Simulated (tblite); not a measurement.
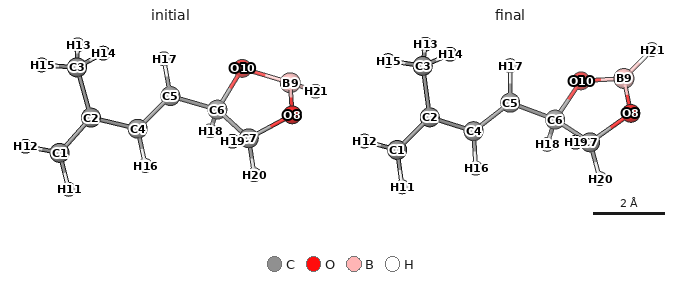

The structure of C7H11BO2 before (left) and after (right) a relaxation, at one scale.

The picture is a ball-and-stick view, seen from a free direction.

Method: GFN2-xTB geometry optimisation, gas phase in tblite. 

### Describe what moved and what it gained.

H21 moves most after the best rigid fit: 1.37 Å. Largest moves by element: H 1.37 Å, O 0.45 Å, C 0.30 Å, B 0.21 Å. Near-neighbour distances that change, for instance: B9–O10 1.445 → 1.355 Å, O8–B9 1.445 → 1.358 Å, C3–H13 1.120 → 1.089 Å, B9–H21 1.190 → 1.160 Å. Among the angles between lasting bonds that change: C6–O10–B9 100.3° → 109.2°, C7–O8–B9 101.2° → 108.7°, O10–B9–H21 116.2° → 123.5°. Among other motions, torsion angles change about C6–O10 by about 20°. Over 82 geometry steps the energy falls by 148.3 kJ/mol.

Timing: the GFN2-xTB geometry optimisation behind this (21 atoms in its input) needed 0.65 s of wall time on one thread of Arm Neoverse V1, with a peak memory of 0.18 GiB. The host was shared, so the time is rough.
